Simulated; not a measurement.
**What other settings do to the phonons of Sc2NF2 monolayer**

Wanted: the effect of changed and faulty phonon settings on Sc2NF2 monolayer.

Method: DFT PBE, scalar-relativistic, plane waves, PAW; PAW set soft_1.

**1. Starting point**

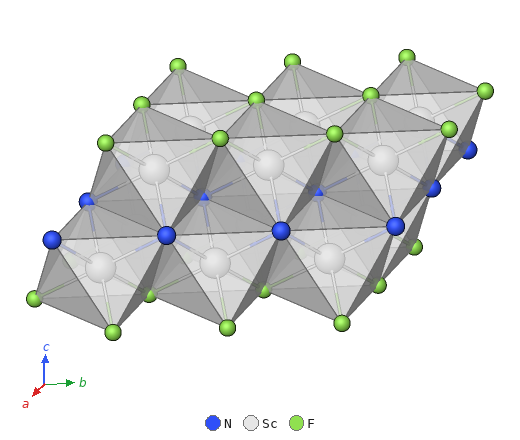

The cell as given, from a free direction (nitrogen blue, scandium white, fluorine green). 2×3×1 cells are drawn. Some periodic images of atoms are drawn too.

The cell holds 5 atoms: 1 N, 2 Sc and 2 F. Its edges and angles: a = 3.197 Å, b = 3.197 Å, c = 33.200 Å, α = 90.0°, β = 90.0°, γ = 120.0°. Vacuum lies along c.

**2. Zone-centre response**

The cell comes from relaxations at this level that are not shown. The zone centre comes first: it holds the modes that light can see, as far as symmetry allows. No field response is asked, since the mesh shows no gap.

File input.yaml:

```yaml
crystal:
  lattice:
    - [3.1965550673, 0.0, 0.0]
    - [-1.5982775336, 2.7682978929, 0.0]
    - [0.0, 0.0, 33.2]
  atoms:
    - { symbol: "N", position: [0.0, 0.0, 0.3012048193] }
    - { symbol: Sc, position: [0.3333333333, 0.6666666667, 0.3380581579] }
    - { symbol: Sc, position: [0.6666666667, 0.3333333333, 0.2643514806] }
    - { symbol: F, position: [0.6666666667, 0.3333333333, 0.3739954509] }
    - { symbol: F, position: [0.3333333333, 0.6666666667, 0.2284141877] }
  periodic: [true, true, false]
kpoints:
  mp_grid: { grid: [12, 12, 1] }
hamiltonian:
  xc: pbe
  pseudopotentials: { kind: paw, paw: { folder: soft_1 } }
scf:
  occupations: { method: methfessel_paxton, width: 0.2 }
output:
  eigenvalues: true
phonons:
  method: dfpt
```

Started as:

```console
$ dft run input.yaml --threads 4 --pin off --max-ram 16384MiB --backend cpu --events-out ev --progress --plain --runs-dir out
```

Numbers of over 12 decimals in the logs are rounded to 6 here.

The program printed:

```text
Warning: crystal.symmetry: narrowed to the stabiliser of the run's FFT grids — unitary ops 12 → 6. A phonons.method: dfpt run fills in the rows of the dynamical matrix that it does not solve by its symmetry operations, which is exact only for operations that map its FFT grids onto themselves: filled in by any other, the frequencies could depend on the order in which like atoms are typed, or, by more than the grids' own error, on where the crystal sits among the grids' points. Excluded: 6 operations. The run can therefore solve more perturbations, solve them on more k-points, or both, and cost more. [rest of the remark cut]
Engine: dft, aarch64-unknown-linux-gnu
Pseudopotentials: kind: paw
Pseudopotential: N, paw, valence charge 5, recommended cutoff 420 eV (normal), soft_1/N.paw
Pseudopotential: Sc, paw, valence charge 11, recommended cutoff 420 eV (normal), soft_1/Sc.paw
Pseudopotential: F, paw, valence charge 7, recommended cutoff 420 eV (normal), soft_1/F.paw
Functional definition: PBE
  parameter kappa = 0.804
  parameter beta = 0.066725
  exchange = pbe_x(kappa = kappa, mu = beta*pi^2/3)
  correlation = pbe_c(beta = beta)
Crystal: 5 atoms, lattice volume = 293.787 Å³
Basis set: ecut = 420 eV, 5811 PW (Γ), exchange–correlation on 48×48×450 points (8 copies of the dense FFT grid, shifted against one another)
Bands: 26, of which v1, the nominal top of the filled ones, is band 21 counted from 1 (20 counted from 0)
Symmetry: 12 space group operations
k-points: 43 of 144 (irreducible under 2 space group operations, time reversal used)
Non-local potential: N, projectors of the file, l = 0: 2, l = 1: 2, l = 2: 1
Non-local potential: Sc, projectors of the file, l = 0: 3, l = 1: 2, l = 2: 3, l = 3: 1
Non-local potential: F, projectors of the file, l = 0: 2, l = 1: 2, l = 2: 1
PAW form: soft (Blöchl's): semilocal exchange-correlation on the pseudo side does not see the compensation charge
PAW one-centre angular grid: N, 110 points (default); XC on 64 Gauss nodes
PAW one-centre angular grid: Sc, 590 points (default); XC on 64 Gauss nodes
PAW one-centre angular grid: F, 110 points (default); XC on 64 Gauss nodes
Initial density: superposition of atomic densities (neutral atoms: chi_scale 0, normalization atom)
Initial wavefunctions: pseudopotential atomic-orbital guess
Functional: x = pbe(κ = 0.804, μ = 0.219515), c = pbe(β = 0.066725)
SCF iter   1: F=—  HF=-6285.659242 eV  |F-HF|=—  |Δ(HF+E_count)|=         —  Δρ=6.38e-2  dr2=1.68e1  ethr=3.10e-3  ⟨swp⟩=10.0  Hψ=7308  notcnv=0
preconditioner: auto → LDOS  [insulator: Δε(μ)=0.163 eV  Ē_g=10.675 eV  σ=0.200 eV  W_gap=0.61  n_scr=20 (ndim 8)  ℏωp=9.9 eV  f_vac=0.759  D(μ)=1.48/eV (n_scr^D=10)  ε∞_Penn≈1.9  β→1.0]
SCF iter   2: F=—  HF=-6288.416308 eV  |F-HF|=—  |Δ(HF+E_count)|=    2.76e0  S|Δr|=    0.00e0  Δρ=1.07e-1  dr2=3.68e1  ethr=3.10e-3  ⟨swp⟩=7.0  Hψ=3886  notcnv=0  defer=50
SCF iter   3: F=—  HF=-6281.627265 eV  |F-HF|=—  |Δ(HF+E_count)|=    6.79e0  S|Δr|=    0.00e0  Δρ=3.28e-2  dr2=2.22e0  ethr=3.10e-3  ⟨swp⟩=5.6  Hψ=3093  notcnv=0  defer=27
SCF iter   4: F=—  HF=-6281.261984 eV  |F-HF|=—  |Δ(HF+E_count)|=   3.65e-1  S|Δr|=    0.00e0  Δρ=9.58e-3  dr2=2.70e-1  ethr=3.10e-3  ⟨swp⟩=2.3  Hψ=2199  notcnv=0  defer=29
SCF iter   5: F=—  HF=-6281.205878 eV  |F-HF|=—  |Δ(HF+E_count)|=   5.61e-2  S|Δr|=    0.00e0  Δρ=3.78e-3  dr2=7.68e-2  ethr=6.60e-4  ⟨swp⟩=3.0  Hψ=2221  notcnv=0  defer=29
SCF iter   6: F=—  HF=-6281.186471 eV  |F-HF|=—  |Δ(HF+E_count)|=   1.94e-2  S|Δr|=    0.00e0  Δρ=9.12e-4  dr2=3.69e-3  ethr=1.87e-4  ⟨swp⟩=2.7  Hψ=2103  notcnv=0  defer=29
SCF iter   7: F=—  HF=-6281.186128 eV  |F-HF|=—  |Δ(HF+E_count)|=   3.43e-4  S|Δr|=    0.00e0  Δρ=4.23e-4  dr2=7.84e-4  ethr=9.00e-6  ⟨swp⟩=3.4  Hψ=2255  notcnv=0  defer=29
SCF iter   8: F=—  HF=-6281.185914 eV  |F-HF|=—  |Δ(HF+E_count)|=   2.13e-4  S|Δr|=    0.00e0  Δρ=1.18e-4  dr2=7.49e-5  ethr=1.91e-6  ⟨swp⟩=3.6  Hψ=2377  notcnv=0  defer=29
SCF iter   9: F=—  HF=-6281.185909 eV  |F-HF|=—  |Δ(HF+E_count)|=   5.68e-6  S|Δr|=    0.00e0  Δρ=2.98e-5  dr2=3.55e-6  ethr=1.83e-7  ⟨swp⟩=2.9  Hψ=1778  notcnv=0  defer=29
SCF iter  10: F=—  HF=-6281.185790 eV  |F-HF|=—  |Δ(HF+E_count)|=   1.19e-4  S|Δr|=    0.00e0  Δρ=9.70e-6  dr2=2.31e-7  ethr=8.67e-9  ⟨swp⟩=3.3  Hψ=2372  notcnv=0  defer=29
SCF iter  11: F=—  HF=-6281.185790 eV  |F-HF|=—  |Δ(HF+E_count)|=   9.76e-8  S|Δr|=    0.00e0  Δρ=1.66e-6  dr2=5.23e-9  ethr=5.63e-10  ⟨swp⟩=3.4  Hψ=2395  notcnv=0  defer=29
SCF iter  12: F=—  HF=-6281.185790 eV  |F-HF|=—  |Δ(HF+E_count)|=   1.99e-8  S|Δr|=    0.00e0  Δρ=2.73e-7  dr2=2.45e-10  ethr=1.28e-11  ⟨swp⟩=3.5  Hψ=2476  notcnv=0  defer=29
SCF iter  13: F=-6281.185790 eV  HF=-6281.185790 eV  |F-HF|=3.82e-11  |Δ(HF+E_count)|=  5.55e-11  S|Δr|=    0.00e0  Δρ=4.29e-8  dr2=3.12e-12  ethr=1.00e-12  ⟨swp⟩=18.7  Hψ=11399  notcnv=0
SCF 1 converged in 13 iterations: F = -6281.185790 eV  dr2 = 3.12e-12
  greatest PAW one-centre occupation: 0.998 electrons in one spin orbital (limit 2), on the Sc atom at site 2 (counted from 0), in its partial waves of l = 0
DFPT response loops at Γ: preconditioner auto → none (partly filled bands, converged f_vac=0.777); β = 0.50; Broyden in place of MSR1
SCF converged after 13 iterations
Stability not checked: this state was not tested for a lower state beside it, because cold or Methfessel-Paxton smearing, or corrected tetrahedra, fill the levels in a way that the test cannot read (fill_not_monotonic; see scf.lower_state_search)
Free energy (F): -6281.185790 eV
Harris-Foulkes:  -6281.185790 eV  (|F-HF|=3.82e-11)
Internal energy: -6281.188251 eV  (E = F + TS)
E sigma→0 (E₀):  -6281.186405 eV
Entropy (-TS):   0.002461 eV (0.492 meV/atom)
Fermi energy:    -3.802665 eV
--- Per-component energies (eV) ---
  E_band       = -948.320858
  E_kinetic    = 943.775288
  E_local      = -111203.937467  (includes V_loc(G=0)·N_el)
  E_nonlocal   = 491.179266
  E_hartree    = 54909.257923
  E_xc         = -388.634431
  E_vxc        = -488.550270  (∫ρ·V_xc dr)
  E_paw        = -2517.902252  (= ΣΔE_a)
  E_vpaw       = -509.305686  (= ΣTr[D̂ρ^β])
  E_aug_tail   = 0.002298  (compensation charges beyond the density's cutoff)
  E_ewald      = 51485.071124
  E_smearing   = 0.002461  (= −TS)
  E_closure    = 0.000000  (closes the sum)
  Σ components = -6281.185790   (vs F -6281.185790, Δ=0.00e0)
--- Band table (eV; the first three rows and the last of 43) ---
  k-point 0: bands = [... 17 lower, -8.2964, -7.3767, -7.3767, -2.9231, -2.9231, -2.7425, -1.7119 (-1.7119°), -1.6437, ... 1 higher]
  k-point 1: bands = [... 17 lower, -8.2522, -7.5683, -7.4162, -3.0917, -2.8117, -2.7066, -1.6275, -1.5942, ... 1 higher]
  k-point 2: bands = [... 17 lower, -8.1758, -7.9975, -7.5088, -3.5069, -2.5475, -2.5035, -1.6494, -1.5110, ... 1 higher]
  k-point 42: bands = [... 17 lower, -8.8075, -8.3167, -8.1096, -3.0899, -3.0743, -1.3600, -1.3236, -1.1366, ... 1 higher]
  ° read free of the cell's end (the report's vacuum.weakly_bound_levels)
--- Phonons (Γ-DFPT): 10 representative perturbations + reference, on 43 of 144 k-points (Σ response iterations 49) ---
  ASR residual: 4.091e-5 → 0.000e0 eV/Å²; symmetrization residual: 1.059e-5 eV/Å²
  The last average, over the group as it would stand without the narrowing to the FFT grids, took up to 1.615e-6 eV/Å² of the zone centre's force constants
  ASR residual per site (eV/Å²): 2.48e-5 4.03e-5 4.09e-5 3.58e-5 3.70e-5
  Γ frequencies (cm⁻¹): 0.00 0.00 0.00 167.91 167.91 262.88 274.43 274.43 276.46 276.46 424.07 487.39 504.38 504.38 547.11
  non-analytic LO–TO correction: not included (Born effective charges unavailable; polar crystals: no LO–TO splitting at Γ)
```

Run time: 2.1 min. Hardware: 4 threads of Arm Neoverse V1, shared host; peak memory 1.5 GiB.

Numbers from this step:

* gap on the k-mesh: 0 eV
* sum-rule residual before enforcement: 4.09e-5 eV/Å²
* point group: -3m
* area per atom: 1.77 Å²
* highest optical mode at the zone centre (no LO-TO term): 547.1 cm⁻¹
* lowest optical zone-centre mode: 167.9 cm⁻¹

Patterns of degenerate modes are one choice out of their space. The modes at Γ (shares of kinetic energy by element, %):

| mode | frequency (cm⁻¹) | symmetry | N % | Sc % | F % |
| --- | --- | --- | --- | --- | --- |
| 1 | 0.0 | acoustic | 10 | 63 | 27 |
| 2 | 0.0 | acoustic | 10 | 63 | 27 |
| 3 | 0.0 | acoustic | 10 | 63 | 27 |
| 4 | 167.9 | Eg | 0 | 52 | 48 |
| 5 | 167.9 | Eg | 0 | 52 | 48 |
| 6 | 262.9 | A1g | 0 | 41 | 59 |
| 7 | 274.4 | Eu | 3 | 24 | 73 |
| 8 | 274.4 | Eu | 3 | 24 | 73 |
| 9 | 276.5 | Eg | 0 | 48 | 52 |
| 10 | 276.5 | Eg | 0 | 48 | 52 |
| 11 | 424.1 | A2u | 20 | 13 | 67 |
| 12 | 487.4 | A1g | 0 | 59 | 41 |
| 13 | 504.4 | Eu | 87 | 12 | 0 |
| 14 | 504.4 | Eu | 87 | 12 | 0 |
| 15 | 547.1 | A2u | 70 | 24 | 6 |

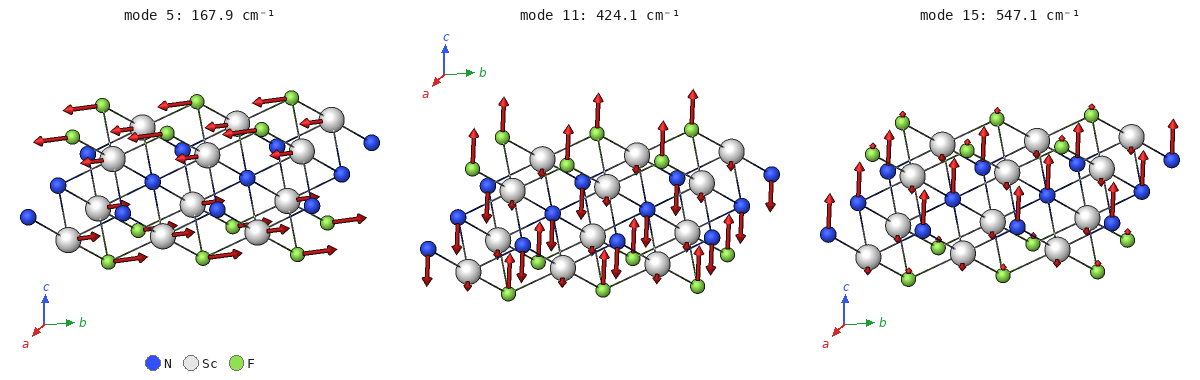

Displacement patterns of modes 5, 11 and 15 at Γ; arrows are exaggerated. 2×3×1 cells are drawn. Some periodic images of atoms are drawn too.

Before it was imposed, the acoustic sum rule was missed by 4.1e-5 eV/Å². Small misses are needed for a sound result but don't prove that mesh and cutoff are converged. The lowest optical mode is real, 168 cm⁻¹.

**3. Phonons on a q mesh**

Stability and thermal properties need the whole zone. Linear response on a 6×6×1 q mesh gives force constants as far as a supercell of that size would.

Changes to input.yaml since step 2:

```diff
@@ -23 +23,10 @@
   method: dfpt
+  qmesh: [6, 6, 1]
+  temperatures: { t_max: 1000, t_step: 50 }
+  qpath:
+    path:
+      - [0.0, 0.0, 0.0]
+      - [0.5, 0.0, 0.0]
+      - [0.33333333, 0.33333333, 0.0]
+      - [0.0, 0.0, 0.0]
+    npoints: 10
```

The program printed:

```text
[...]
Crystal: 5 atoms, lattice volume = 293.787 Å³
Basis set: ecut = 420 eV, 5811 PW (Γ), exchange–correlation on 48×48×450 points (8 copies of the dense FFT grid, shifted against one another)
Bands: 26, of which v1, the nominal top of the filled ones, is band 21 counted from 1 (20 counted from 0)
Symmetry: 12 space group operations
k-points: 19 of 144 (irreducible under 6 space group operations, time reversal used)
[...]
SCF iter   1: F=—  HF=-6285.658937 eV  |F-HF|=—  |Δ(HF+E_count)|=         —  Δρ=6.39e-2  dr2=1.68e1  ethr=3.10e-3  ⟨swp⟩=10.5  Hψ=3275  notcnv=0
[...]
SCF iter  13: F=-6281.185790 eV  HF=-6281.185790 eV  |F-HF|=3.64e-11  |Δ(HF+E_count)|=  1.86e-10  S|Δr|=    0.00e0  Δρ=4.22e-8  dr2=5.12e-12  ethr=1.00e-12  ⟨swp⟩=18.4  Hψ=5090  notcnv=0
SCF 1 converged in 13 iterations: F = -6281.185790 eV  dr2 = 5.12e-12
[...]
phonons: the bands overlap, so this run is a metal and interpolates without the dipole-dipole term. If the crystal is really an insulator or semiconductor, its LO-TO splitting is missing
NSCF: frozen V_eff on 19 k-points
[...]
DFPT response loops at q = (0, 0, 0) (fractional): preconditioner auto → none (partly filled bands, converged f_vac=0.777); β = 0.50; Broyden in place of MSR1
[...]
SCF converged after 13 iterations
[...]
Free energy (F): -6281.185790 eV
[...]
Internal energy: -6281.188251 eV  (E = F + TS)
E sigma→0 (E₀):  -6281.186405 eV
Entropy (-TS):   0.002461 eV (0.492 meV/atom)
Fermi energy:    -3.802665 eV
[...]
--- Band table (eV; the first three rows and the last of 19) ---
  k-point 0: bands = [... 17 lower, -8.2964, -7.3767, -7.3767, -2.9231, -2.9231, -2.7425, -1.7119 (-1.7119°), -1.6437, ... 1 higher]
  k-point 1: bands = [... 17 lower, -8.2522, -7.5683, -7.4162, -3.0917, -2.8117, -2.7066, -1.6275, -1.5942, ... 1 higher]
  k-point 2: bands = [... 17 lower, -8.1758, -7.9975, -7.5088, -3.5069, -2.5475, -2.5035, -1.6494, -1.5110, ... 1 higher]
  k-point 18: bands = [... 17 lower, -8.7166, -8.7166, -8.1137, -2.6702, -2.3094, -2.3094, -1.2799, -0.9766, ... 1 higher]
  ° read free of the cell's end (the report's vacuum.weakly_bound_levels)
--- Phonons (Γ-DFPT): 10 representative perturbations + reference (Σ response iterations 49) ---
  ASR residual: 7.464e-5 → 0.000e0 eV/Å²; symmetrization residual: 2.983e-6 eV/Å²
[...]
ASR residual per site (eV/Å²): 7.46e-5 1.29e-5 1.45e-5 4.36e-5 3.83e-5
[...]
--- Phonons (arbitrary-q DFPT): 7 irreducible q on the 6×6×1 mesh ---
  q = [0.0000, 0.0000, 0.0000] (star 1, of the zone-centre solve; hermiticity 2.74e-7, symmetrization 4.41e-11, taken by the last average 1.37e-7): -0.00 -0.00 0.00 167.91 167.91 262.88 274.43 274.43 276.46 276.46 424.07 487.39 504.38 504.38 547.11
  q = [0.0000, 0.1667, 0.0000] (star 6, 15 solved perturbations on 78 of 144 k-point pairs; hermiticity 3.03e-7, symmetrization 1.06e-10, taken by the last average 6.68e-7): 56.81 95.54 147.90 179.64 204.16 241.20 272.18 276.47 283.58 292.49 403.67 414.71 498.35 499.22 525.72
[...]
q = [0.1667, 0.1667, 0.0000] (star 6, 10 solved perturbations in 1110 linear systems a pass and spin channel, the states on 144 of 144 k-point pairs; hermiticity 6.29e-7, symmetrization 2.02e-10, taken by the last average 1.07e-6): 124.72 157.60 197.60 205.88 237.32 240.79 270.48 275.14 289.42 294.86 379.97 391.18 481.72 488.81 508.68
[...]
sum rule: each row above includes the acoustic sum rule's correction from the zone centre's row sums; it moved no ω² by more than (1.20 cm⁻¹)²
  mesh force constants: q→R imaginary residual 9.39e-19; ASR residual 7.464e-5 → 0.000e0 eV/Å²; symmetrization residual 5.329e-15 eV/Å²
  interpolated dispersion: 31 rows × 15 modes
  density of states and harmonic sums: on the 24×24×1 q-mesh, interpolated from the force constants of a 6×6×1 supercell (no non-analytic term)
  largest difference from the sums on the solved wave vectors: F 2.42e-2 eV, S 3.09e-5 and C_V 6.73e-6 eV/K
  zero-point energy: 0.285990 eV/cell   skipped modes (ω ≤ 0): 3   left out of the sums: 3.47e-4 of the cell's modes: C_V's classical limit lies that fraction below 3 k_B per atom; for a crystal, a wire or a layer, F and S can be off by more, and a phonons.interpolated_qmesh denser along its periods is the remedy for the sampling
```

Wall time 28 min (4 threads); peak memory 2.7 GiB; 1.8 h of CPU time.

This step gave:

* sum-rule residual before enforcement: 7.46e-5 eV/Å²
* lowest frequency on the path: 0 cm⁻¹
* highest frequency on the path or at a solved wavevector: 547.1 cm⁻¹
* mean frequency: 307.6 cm⁻¹
* lowest mode on the q mesh (acoustic modes at Γ apart): 56.81 cm⁻¹
* zero-point energy per atom: 57.2 meV
* heat capacity at 300 K: 20.59 J/(mol atoms K)
* vibrational entropy at 300 K: 19.70 J/(mol atoms K)
* edges of the widest gap between branches, on path and mesh: 328.5, 355.7 cm⁻¹

Frequencies (cm⁻¹) solved at each irreducible wavevector; negative means imaginary. Frequencies by wavevector, by row:

| q in reciprocal lattice units | star | mode 1 | mode 2 | mode 3 | mode 4 | mode 13 | mode 14 | mode 15 |
| --- | --- | --- | --- | --- | --- | --- | --- | --- |
| 0 0 0 | 1 | 0 | 0 | 0 | 167.9 | 504.4 | 504.4 | 547.1 |
| 0 0.1667 0 | 6 | 56.8 | 95.5 | 147.9 | 179.6 | 498.4 | 499.2 | 525.7 |
| 0 0.3333 0 | 6 | 150.3 | 168.8 | 203.9 | 206.6 | 477.1 | 486.8 | 507.9 |
| 0 -0.5 0 | 3 | 205.4 | 216.7 | 217.2 | 218 | 486.2 | 494.6 | 522.9 |
| 0.1667 0.1667 0 | 6 | 124.7 | 157.6 | 197.6 | 205.9 | 481.7 | 488.8 | 508.7 |
| 0.1667 0.3333 0 | 12 | 197.5 | 209.8 | 223.1 | 233.8 | 480.4 | 490.9 | 510.7 |
| 0.3333 0.3333 0 | 2 | 230.1 | 230.1 | 248.3 | 248.3 | 484.8 | 504.2 | 504.2 |

Symmetry leaves 7 wavevectors to solve. The lowest mode among them, the acoustic zeros apart, lies at q = (0, 0.167, 0) and is real, 56.8 cm⁻¹.

**4. Test: a key typed from memory**

The change under test: a key typed from memory. Against the base run the input also has no q mesh and a cap on SCF iterations.

This step: DFT PBE, scalar-relativistic, plane waves, PAW.

Changes to input.yaml since step 3:

```diff
@@ -19,2 +19,3 @@
   occupations: { method: methfessel_paxton, width: 0.2 }
+  max_iter: 100
 output:
@@ -23,10 +24,2 @@
   method: dfpt
-  qmesh: [6, 6, 1]
-  temperatures: { t_max: 1000, t_step: 50 }
-  qpath:
-    path:
-      - [0.0, 0.0, 0.0]
-      - [0.5, 0.0, 0.0]
-      - [0.33333333, 0.33333333, 0.0]
-      - [0.0, 0.0, 0.0]
-    npoints: 10
+  eigenvector: [2, 2, 2]
```

The program printed:

```text
Error: YAML parse error: error: line 25 column 3: unknown field `eigenvector`, expected one of method, supercell, amplitude, qpath, qmesh, interpolated_qmesh, qpoints, eigenvectors, temperatures, dr2_threshold, exx_dynamical_matrix_threshold, symmetry_images, mixed_precision, dielectric, raman, dynamical_quadrupoles, non_analytic_term, field_mesh, carrier_screening, isolated, response_accuracy, lo_to_directions, rigi [...]
  --> <input>:25:3
   |
23 | phonons:
24 |   method: dfpt
25 |   eigenvector: [2, 2, 2]
   |   ^ unknown field `eigenvector`, expected one of method, supercell, amplitude, qpath, qmesh, interpolated_qmesh, qpoints, eigenvectors, temperatures, dr2_threshold, exx_dynamical_matrix_threshold, symmetry_images, mixed_precision, dielectric, raman, dynamical_quadrupoles, non_analytic_term, field_mesh, carrier_screening, isolated, response_accuracy, lo_to_directions, rigid_motions, displaced_sites, displacement_patterns, masses, electron_phonon_deformation_potentials, third_order, lattice_thermal_conductivity, electrical_resistivity, superconductivity, electron_phonon_force_constants, electron_occupations, carrier_mobility, self_consistent, thermal_expansion, commensurate_couplings
```

Wall time 0.02 s (4 threads); peak memory 0.023 GiB.

The input was rejected at the start.

The program's message: “Error: YAML parse error: error: line 25 column 3: unknown field `eigenvector`, expected one of method, supercell, amplitude, qpath, qmesh, interpolated_qmesh, qpoints, eigenvectors, temperatures, dr2_ …”

A key was misspelt on purpose.

(Continued in part 2 of 2.)

[Logs are printed without paths, hosts, clocks, repeated set-up lines and the standing remarks that a program may print on its own settings, such as how far it seeks lower states.]

[Hosts, paths, dates, database ids (printed as entryN), source tags and the programs' standing remarks are cut or masked in the printed files.]
